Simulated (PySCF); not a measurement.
C$_{8}$H$_{4}$Si (Si(CCH)4)

```xyz
13

Si   -0.0013   -0.0048    0.0017
C     0.0041   -0.0103    1.8304
C     0.0132   -0.0140    3.0465
H     0.0201   -0.0176    4.1223
C     1.7208   -0.0148   -0.6121
C     2.8666   -0.0219   -1.0196
H     3.8804   -0.0286   -1.3794
C    -0.8523    1.4979   -0.6010
C    -1.4151    2.4991   -1.0008
H    -1.9134    3.3849   -1.3534
C    -0.8746   -1.4899   -0.6119
C    -1.4537   -2.4783   -1.0200
H    -1.9643   -3.3539   -1.3804
```

Geometry: PBE0-D3(BJ)/def2-SVP.

Method: PySCF, PBE0/pcSseg-1, SCF density, gas phase, non-relativistic.

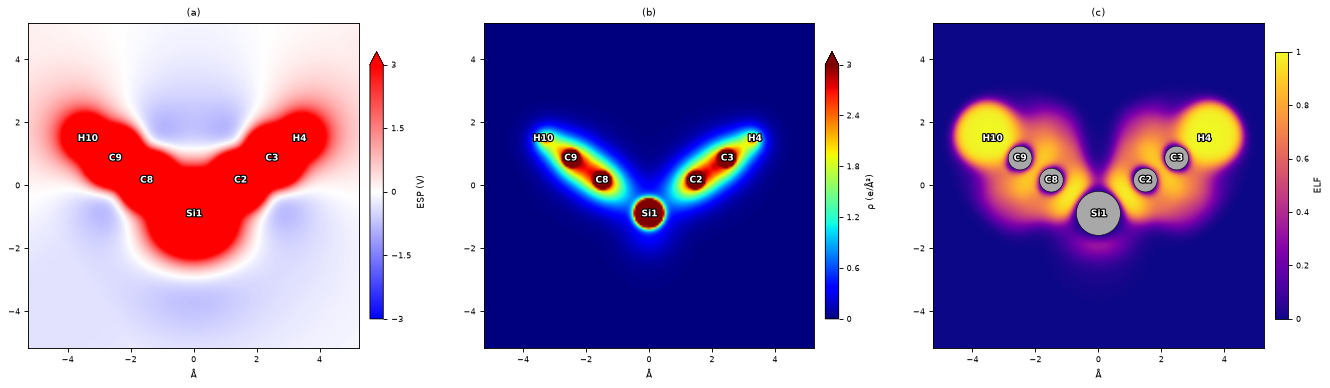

Figure 1. (a) electrostatic potential; (b) total electron density; (c) electron localisation function on the plane of atoms C2, Si1 and C8. Grey discs cover the atomic cores in the ELF map.

Q: Read the bonding off the picture.

A: The plane passes through Si, C and H nuclei.
C–C (1.22 Å): ρ at the midpoint is about 2.7 e/Å³; the ELF peaks at about 0.85 between the atoms: a short, multiple covalent bond.
C–Si (1.83 Å): ρ is about 0.97 e/Å³ halfway; the ELF peaks at about 0.95 between the atoms: a shared electron pair.
C–H (1.08 Å): ρ at the midpoint is about 2.1 e/Å³; the ELF climbs to about 1 towards the hydrogen, as it does in any bond to H (an ordinary covalent bond to hydrogen).
In this plane, outside the dense part of the molecule, the potential is most negative (−0.9 V) near C2 and C8.

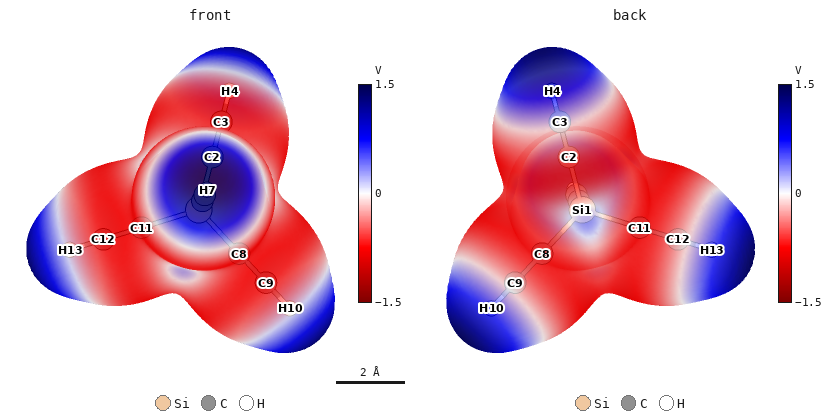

Figure 2. The electrostatic potential painted on the density surface at 0.001 e/bohr³, seen from the front and from behind; red is negative and blue positive.

Q: Where is the surface potential most negative and most positive?

A: The most negative region (about −0.8 V, or −18 kcal/mol for a unit charge) lies over the C atoms, the most positive (about +1.4 V, or +32 kcal/mol for a unit charge) over H4, H7, H10 and H13.

Q: How polar is the molecule by this calculation?

A: Its dipole moment is zero.

Timing: the PBE0/pcSseg-1 NMR shielding run behind this (13 atoms in its input) needed 88 s (wall time) on one thread of Intel Xeon at 2.5 GHz, with a peak memory of 1.1 GiB. The host was shared with other jobs, which can slow a run.
